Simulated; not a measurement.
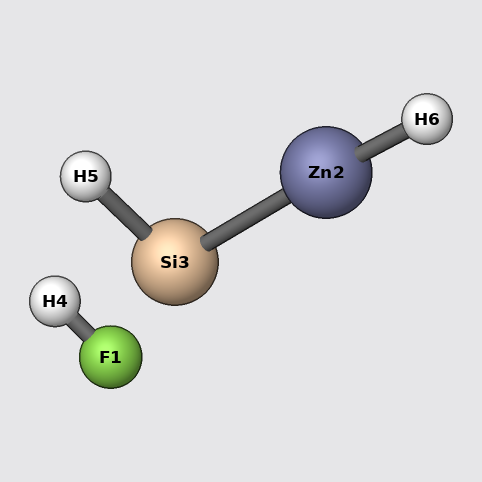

The questions are on Mulliken charges. The geometry was computed by an optimisation with PBE0-D4/def2-TZVP. No frequency run is at hand to confirm it as a minimum. Method: RKS PBE0-D4/def2-TZVP.

Give the Mulliken charges atom by atom.

```tsv
atom	value (e)
F1	−0.32
Zn2	0.12
Si3	−0.07
H4	0.43
H5	−0.06
H6	−0.10
```

Mulliken values depend strongly on the basis set and can even reverse the polarity of a bond.

Timing: the PBE0-D4/def2-TZVP run behind this (6 atoms in its input) took 36 s (wall time) on 2 threads of Arm Neoverse V2. The host was shared, and the program was a development build.
